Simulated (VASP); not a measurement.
# The low-index faces of La, part 3 of 5

How do surface energy, work function and relaxation of La depend on the face?

VASP 6.6.1; PBEsol; plane waves and PAW (La).

So far. Step 3 (The bulk reference, job self-consistent run, k-mesh …): The run ends at a pressure of -0.06 GPa. Step 4 (Surface relaxation, 8 atoms, face La(0001)): The run ended after 7 ionic steps, 0.034 eV below its first step, once the forces on the free atoms met EDIFFG = -0.03.

### 5. Vacuum level and density of states, 8 atoms, face La(0001)

A static run writes the electrostatic potential without exchange and correlation (LVHAR), which is flat in the vacuum and gives the level to count from. The dipole correction cancels the field that unlike faces would set up across the vacuum.

Contents of INCAR:

```
SYSTEM = La
PREC = Normal
ENCUT = 320
EDIFF = 1E-06
NELM = 120
ISMEAR = 1
SIGMA = 0.15
LREAL = .FALSE.
ALGO = Fast
GGA = PS
NBANDS = 54
LASPH = .TRUE.
LORBIT = 11
LWAVE = .FALSE.
LCHARG = .TRUE.
KPAR = 4
IDIPOL = 3
LDIPOL = .TRUE.
DIPOL = 0.5 0.5 0.5
LVHAR = .TRUE.
LVACPOTAV = .TRUE.
NEDOS = 1500
```

Contents of POSCAR:

```
La
1.0
    3.6611282867      0.0000000000      0.0000000000
    1.8305641434      3.1706301028      0.0000000000
    0.0000000000      0.0000000000     35.8409676542
La
8
Direct
    0.6666666700      0.6666666700      0.2107213679
    0.0000000000      0.0000000000      0.2901924213
    0.6666666700      0.6666666700      0.3763038370
    0.0000000000      0.0000000000      0.4579247563
    0.6666666700      0.6666666700      0.5420752437
    0.0000000000      0.0000000000      0.6236961630
    0.6666666700      0.6666666700      0.7098075787
    0.0000000000      0.0000000000      0.7892786321
```

Contents of KPOINTS:

```
Automatic mesh
0
Gamma
12 12 1
0 0 0
```

The projector-augmented-wave data sets are La (PBE family, release 64).

Launch:

```console
$ mpirun -np 4 vasp_std
```

Output:

```text
[... set-up lines as in an earlier step ...]
 entering main loop
       N       E                     dE             d eps       ncg     rms          rms(c)
DAV:   1     0.122282098319E+04    0.12228E+04   -0.23296E+04  2156   0.144E+03
DAV:   2     0.363103333770E+03   -0.85972E+03   -0.84131E+03  2860   0.430E+02
DAV:   3     0.226404978293E+02   -0.34046E+03   -0.33714E+03  3268   0.301E+02
DAV:   4    -0.327906275271E+02   -0.55431E+02   -0.54166E+02  3688   0.123E+02
DAV:   5    -0.421148056044E+02   -0.93242E+01   -0.90332E+01  4032   0.557E+01    0.894E+00
RMM:   6    -0.542961210282E+02   -0.12181E+02   -0.47744E+01  3306   0.548E+01    0.110E+01
RMM:   7    -0.403934468433E+02    0.13903E+02   -0.15837E+01  2871   0.297E+01    0.574E+00
RMM:   8    -0.396724639254E+02    0.72098E+00   -0.14648E+01  3635   0.144E+01    0.333E+00
RMM:   9    -0.404322563257E+02   -0.75979E+00   -0.12314E+01  3728   0.823E+00    0.170E+00
RMM:  10    -0.406218049556E+02   -0.18955E+00   -0.42497E+00  3654   0.678E+00    0.140E+00
RMM:  11    -0.409288232628E+02   -0.30702E+00   -0.26702E+00  3664   0.488E+00    0.129E+00
RMM:  12    -0.408289495981E+02    0.99874E-01   -0.14307E+00  3670   0.349E+00    0.655E-01
RMM:  13    -0.409424838538E+02   -0.11353E+00   -0.97887E-01  3819   0.201E+00    0.658E-01
RMM:  14    -0.409902530584E+02   -0.47769E-01   -0.68040E-01  3650   0.241E+00    0.406E-01
RMM:  15    -0.410419566534E+02   -0.51704E-01   -0.55365E-01  3698   0.166E+00    0.291E-01
RMM:  16    -0.410646419186E+02   -0.22685E-01   -0.35366E-01  3697   0.133E+00    0.191E-01
RMM:  17    -0.411031605914E+02   -0.38519E-01   -0.36510E-01  3857   0.107E+00    0.129E-01
RMM:  18    -0.411282796398E+02   -0.25119E-01   -0.24346E-01  4033   0.874E-01    0.114E-01
RMM:  19    -0.411544911339E+02   -0.26211E-01   -0.26104E-01  3790   0.830E-01    0.727E-02
RMM:  20    -0.411721286738E+02   -0.17638E-01   -0.17976E-01  4031   0.682E-01    0.951E-02
RMM:  21    -0.411904008628E+02   -0.18272E-01   -0.18464E-01  4038   0.611E-01    0.126E-01
RMM:  22    -0.412041486155E+02   -0.13748E-01   -0.13330E-01  3786   0.555E-01    0.199E-01
RMM:  23    -0.412164600556E+02   -0.12311E-01   -0.13308E-01  3907   0.496E-01    0.217E-01
RMM:  24    -0.412261095541E+02   -0.96495E-02   -0.98437E-02  3578   0.450E-01    0.244E-01
RMM:  25    -0.412369686963E+02   -0.10859E-01   -0.99540E-02  3370   0.423E-01    0.288E-01
RMM:  26    -0.412441529765E+02   -0.71843E-02   -0.74542E-02  3177   0.382E-01    0.309E-01
RMM:  27    -0.412520336734E+02   -0.78807E-02   -0.74613E-02  3163   0.360E-01    0.338E-01
RMM:  28    -0.412583316465E+02   -0.62980E-02   -0.57250E-02  3453   0.335E-01    0.361E-01
RMM:  29    -0.412656460333E+02   -0.73144E-02   -0.57911E-02  3428   0.318E-01    0.404E-01
RMM:  30    -0.412751008000E+02   -0.94548E-02   -0.49470E-02  4023   0.345E-01    0.493E-01
[...]
RMM:  50    -0.412829576118E+02   -0.37496E-03   -0.37954E-03  3005   0.963E-02    0.198E-02
RMM:  51    -0.412833449638E+02   -0.38735E-03   -0.37867E-03  2734   0.889E-02    0.168E-02
RMM:  52    -0.412835953532E+02   -0.25039E-03   -0.25925E-03  2641   0.811E-02    0.181E-02
RMM:  53    -0.412838593131E+02   -0.26396E-03   -0.26659E-03  2583   0.752E-02    0.231E-02
RMM:  54    -0.412840148840E+02   -0.15557E-03   -0.16785E-03  3029   0.765E-02    0.214E-02
RMM:  55    -0.412841900983E+02   -0.17521E-03   -0.17878E-03  3523   0.753E-02    0.165E-02
RMM:  56    -0.412843445883E+02   -0.15449E-03   -0.12127E-03  2747   0.668E-02    0.358E-02
RMM:  57    -0.412844663935E+02   -0.12181E-03   -0.13251E-03  2392   0.595E-02    0.406E-02
RMM:  58    -0.412845222720E+02   -0.55879E-04   -0.11391E-03  3042   0.677E-02    0.176E-02
RMM:  59    -0.412846249764E+02   -0.10270E-03   -0.10930E-03  2674   0.585E-02    0.977E-03
RMM:  60    -0.412847238574E+02   -0.98881E-04   -0.90236E-04  2536   0.583E-02    0.117E-02
RMM:  61    -0.412847907468E+02   -0.66889E-04   -0.79294E-04  2374   0.541E-02    0.149E-02
WARNING in EDDRMM: call to ZHEGV failed, returncode =   6  3     38
RMM:  62    -0.412848567659E+02   -0.66019E-04   -0.67837E-04  2313   0.520E-02    0.170E-02
RMM:  63    -0.412849163278E+02   -0.59562E-04   -0.60295E-04  2330   0.494E-02    0.184E-02
RMM:  64    -0.412849774878E+02   -0.61160E-04   -0.53918E-04  2318   0.472E-02    0.214E-02
RMM:  65    -0.412850151673E+02   -0.37679E-04   -0.45881E-04  2339   0.476E-02    0.258E-02
RMM:  66    -0.412850632268E+02   -0.48059E-04   -0.42569E-04  2445   0.437E-02    0.323E-02
RMM:  67    -0.412851035623E+02   -0.40336E-04   -0.36492E-04  2411   0.419E-02    0.361E-02
RMM:  68    -0.412851203654E+02   -0.16803E-04   -0.31574E-04  2290   0.370E-02    0.396E-02
RMM:  69    -0.412851449560E+02   -0.24591E-04   -0.28057E-04  2279   0.355E-02    0.410E-02
WARNING in EDDRMM: call to ZHEGV failed, returncode =   8  4     38
RMM:  70    -0.412851738809E+02   -0.28925E-04   -0.25073E-04  2275   0.335E-02    0.415E-02
RMM:  71    -0.412852057362E+02   -0.31855E-04   -0.22855E-04  2280   0.328E-02    0.420E-02
RMM:  72    -0.412852260723E+02   -0.20336E-04   -0.19742E-04  2267   0.321E-02    0.427E-02
RMM:  73    -0.412852460967E+02   -0.20024E-04   -0.17970E-04  2249   0.288E-02    0.435E-02
RMM:  74    -0.412852612185E+02   -0.15122E-04   -0.15968E-04  2236   0.292E-02    0.441E-02
RMM:  75    -0.412852746693E+02   -0.13451E-04   -0.14291E-04  2232   0.269E-02    0.446E-02
RMM:  76    -0.412853111422E+02   -0.36473E-04   -0.13292E-04  2288   0.272E-02    0.411E-02
RMM:  77    -0.412853215784E+02   -0.10436E-04   -0.11637E-04  2226   0.235E-02    0.416E-02
RMM:  78    -0.412853302077E+02   -0.86292E-05   -0.10212E-04  2165   0.197E-02    0.427E-02
RMM:  79    -0.412853403959E+02   -0.10188E-04   -0.92698E-05  2166   0.198E-02    0.435E-02
RMM:  80    -0.412853464182E+02   -0.60223E-05   -0.80703E-05  2113   0.189E-02    0.435E-02
RMM:  81    -0.412853350614E+02    0.11357E-04   -0.73105E-05  2085   0.193E-02    0.445E-02
RMM:  82    -0.412853440578E+02   -0.89964E-05   -0.62149E-05  2044   0.172E-02    0.459E-02
RMM:  83    -0.412853576837E+02   -0.13626E-04   -0.59496E-05  2053   0.183E-02    0.473E-02
RMM:  84    -0.412853703039E+02   -0.12620E-04   -0.52483E-05  2059   0.197E-02    0.485E-02
RMM:  85    -0.412853660861E+02    0.42179E-05   -0.45770E-05  1992   0.190E-02    0.473E-02
RMM:  86    -0.412853411009E+02    0.24985E-04   -0.45350E-05  2169   0.202E-02    0.420E-02
RMM:  87    -0.412853466215E+02   -0.55206E-05   -0.39707E-05  1999   0.205E-02    0.424E-02
RMM:  88    -0.412853497544E+02   -0.31329E-05   -0.32446E-05  1926   0.182E-02    0.424E-02
RMM:  89    -0.412853502396E+02   -0.48521E-06   -0.31183E-05  1917   0.195E-02    0.418E-02
RMM:  90    -0.412853526381E+02   -0.23985E-05   -0.25774E-05  1885   0.186E-02    0.419E-02
RMM:  91    -0.412853288198E+02    0.23818E-04   -0.37392E-05  2383   0.247E-02    0.358E-02
RMM:  92    -0.412853383132E+02   -0.94935E-05   -0.23162E-05  1971   0.273E-02    0.358E-02
RMM:  93    -0.412853443757E+02   -0.60625E-05   -0.20706E-05  1860   0.208E-02    0.359E-02
RMM:  94    -0.412853442104E+02    0.16528E-06   -0.17482E-05  1831   0.173E-02    0.351E-02
WARNING in EDDRMM: call to ZHEGV failed, returncode =   6  3     35
RMM:  95    -0.412853453635E+02   -0.11531E-05   -0.16993E-05  1813   0.178E-02    0.350E-02
RMM:  96    -0.412852947207E+02    0.50643E-04   -0.11611E-04  3348   0.409E-02    0.215E-02
RMM:  97    -0.412852950770E+02   -0.35628E-06   -0.71740E-05  2359   0.271E-02    0.184E-02
WARNING in EDDRMM: call to ZHEGV failed, returncode =   6  3     47
RMM:  98    -0.412852970632E+02   -0.19862E-05   -0.30988E-05  2260   0.262E-02    0.169E-02
RMM:  99    -0.412852993810E+02   -0.23178E-05   -0.22720E-05  2129   0.228E-02    0.168E-02
RMM: 100    -0.412853001972E+02   -0.81618E-06   -0.19307E-05  2060   0.221E-02    0.165E-02
RMM: 101    -0.412853011722E+02   -0.97497E-06   -0.13811E-05  1937   0.216E-02    0.179E-02
RMM: 102    -0.412853039400E+02   -0.27678E-05   -0.87969E-06  1817   0.205E-02    0.206E-02
RMM: 103    -0.412853096006E+02   -0.56606E-05   -0.12014E-05  2086   0.195E-02    0.235E-02
RMM: 104    -0.412853122542E+02   -0.26536E-05   -0.81797E-06  1880   0.212E-02    0.247E-02
RMM: 105    -0.412853138770E+02   -0.16227E-05   -0.74492E-06  1783   0.188E-02    0.252E-02
RMM: 106    -0.412853082880E+02    0.55890E-05   -0.59249E-06  1805   0.230E-02    0.211E-02
RMM: 107    -0.412853087648E+02   -0.47679E-06   -0.53477E-06  1711   0.169E-02
 -----------------------------------------------------------------------------
|                                                                             |
|           W    W    AA    RRRRR   N    N  II  N    N   GGGG   !!!           |
|           W    W   A  A   R    R  NN   N  II  NN   N  G    G  !!!           |
|           W    W  A    A  R    R  N N  N  II  N N  N  G       !!!           |
|           W WW W  AAAAAA  RRRRR   N  N N  II  N  N N  G  GGG   !            |
|           WW  WW  A    A  R   R   N   NN  II  N   NN  G    G                |
|           W    W  A    A  R    R  N    N  II  N    N   GGGG   !!!           |
|                                                                             |
|     Did not find any points to average over, which means that no vacuum     |
|     field-free region was found. Please increase the size of  your cell     |
|     in the dimension of the dipole correction to obtain accurate            |
|     workfunction values.                                                    |
|                                                                             |
 -----------------------------------------------------------------------------

   1 F= -.41285309E+02 E0= -.41285933E+02  d E =0.187247E-02
```

The job ended after 4.2 min (4 MPI ranks of Intel Xeon Platinum 8559C (Emerald Rapids), shared host; peak memory 1.2 GiB; 17 min of CPU time).

From OUTCAR (step 5):

```text
   NELECT =      88.0000    total number of electrons

 dipolmoment           0.000000      0.000000      0.000016 electrons x Angstroem

 E-fermi :   4.5517

 k-point     1 :       0.0000    0.0000    0.0000
  band No.  band energies     occupation
    ...
     36       2.4867      2.00000
     37       2.7203      2.00000
     38       2.7613      2.00000
     39       2.8397      2.00000
     40       2.8522      2.00000
     41       4.7781     -0.05443
     42       4.8008     -0.04058
     43       5.2629     -0.00000
     44       5.4411     -0.00000
     45       5.5552     -0.00000
    ...

  Total       -1.1853782     -1.1853782      0.0339063     -0.0000000      0.0000000     -0.0000000
  in kB       -4.5648578     -4.5648578      0.1305721     -0.0000000      0.0000000     -0.0000000
  external PRESSURE =      -2.9997145 kB  Pullay stress =       0.0000000 kB

 POSITION                                       TOTAL-FORCE (eV/Angst)
 -----------------------------------------------------------------------------------
      3.66113      2.11375      7.55246        -0.000000     -0.000000      0.014498
      0.00000      0.00000     10.40078         0.000000      0.000000     -0.005013
      3.66113      2.11375     13.48709        -0.000000      0.000000     -0.031999
      0.00000      0.00000     16.41247        -0.000000      0.000000      0.005452
      3.66113      2.11375     19.42850         0.000000      0.000000     -0.005452
      0.00000      0.00000     22.35387         0.000000     -0.000000      0.031999
      3.66113      2.11375     25.44019        -0.000000      0.000000      0.005013
      0.00000      0.00000     28.28851         0.000000      0.000000     -0.014498
 -----------------------------------------------------------------------------------
    total drift:                               -0.000099     -0.000057      0.000685

  FREE ENERGIE OF THE ION-ELECTRON SYSTEM (eV)
  ---------------------------------------------------
  free  energy   TOTEN  =       -41.2853087648 eV

  energy  without entropy=      -41.2871812337  energy(sigma->0) =      -41.28593292

 vacuum level on the upper side and lower side of the slab         7.847         7.847

[... 8 parts as in an earlier step ...]

[... 9 further parts left out ...]
```

This step gave:

```
electronic cycles                          : 107
Fermi energy                               : 4.552 eV
dipole moment                              : 0, 0, 1.60e-5 e·Å
vacuum levels                              : 7.847, 7.847 eV
work functions of the upper and lower face : 3.295, 3.295 eV
```

The planar average of the electrostatic potential oscillates, so the rows of the table below give means over windows of 3.02 Å about each position, cut where the curve ends. Its maxima inside the range that stand out by 2 % of the span (Å: eV): 9.0: 0.0867, 12.0: 0.789, 14.9: 0.326, 17.9: 0.600, 20.9: 0.326, 23.9: 0.789, 26.9: 0.0869. Its minima: 7.5: -20.8, 10.4: -20.6, 13.4: -20.6, 16.5: -20.6, 19.4: -20.6, 22.4: -20.6, 25.4: -20.6, 28.3: -20.8.

Zero at the Fermi level. The planar average of the electrostatic potential by height; means over each step:

```csv
height (Å),planar average of the electrostatic potential (eV)
1.51,3.30
4.53,2.90
7.55,-8.46
10.57,-8.19
13.59,-8.28
16.61,-8.25
19.63,-8.29
22.65,-8.22
25.67,-8.31
28.69,-8.20
31.71,3.12
34.73,3.30
```

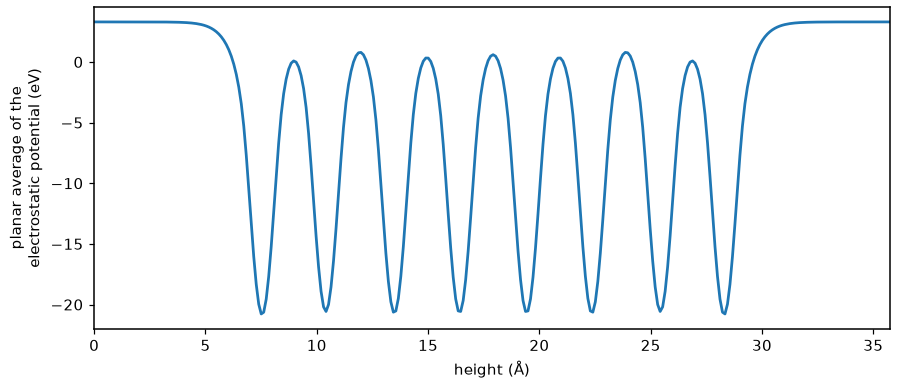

Planar average of the electrostatic potential against height.

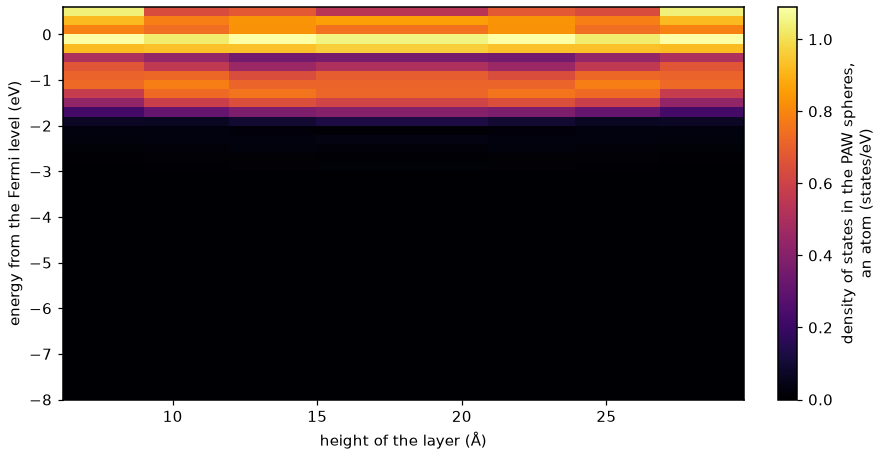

Density of states in the PAW spheres, an atom over height of the layer and energy from the Fermi level.

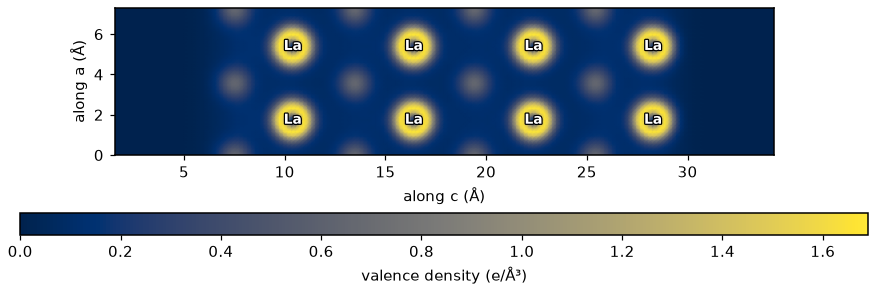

Valence density in the ca plane at fractional y = 0.000, with atoms of La within 0.2 Å of it. It is the smooth field of the valence electrons, not physical close to the nuclei. The map starts off the cell's origin, so that atoms lie inside it. The far vacuum is left out of the map.

The map of layer states is cut here 0.5 eV above the Fermi level, so it leaves out the states above that.

The vacuum level lies 3.30 eV above the Fermi level at the upper face; both faces agree, as the slab has next to no dipole.

The program found no field-free point at its default tolerance, but its printed level agrees with the flat part of the planar average.

On this mesh the fine structure of the density of states is sampling noise, and high empty states may be cut by the number of bands.

[end of part 3 of 5]

[Lines on the potential files, build, host, timing and source positions are cut from VASP's logs without a mark.]

[Logs are printed without paths, hosts, clocks, repeated set-up lines and the standing remarks that a program may print on its own settings, such as how far it seeks lower states.]

[Hosts, paths, dates, database ids (printed as entryN), source tags and the programs' standing remarks are cut or masked in the printed files.]

[Runs that stopped without an error message from VASP are left out.]

[In band tables of VASP the shares of atoms and orbitals are scaled to a sum of 1 inside the atoms' spheres.]
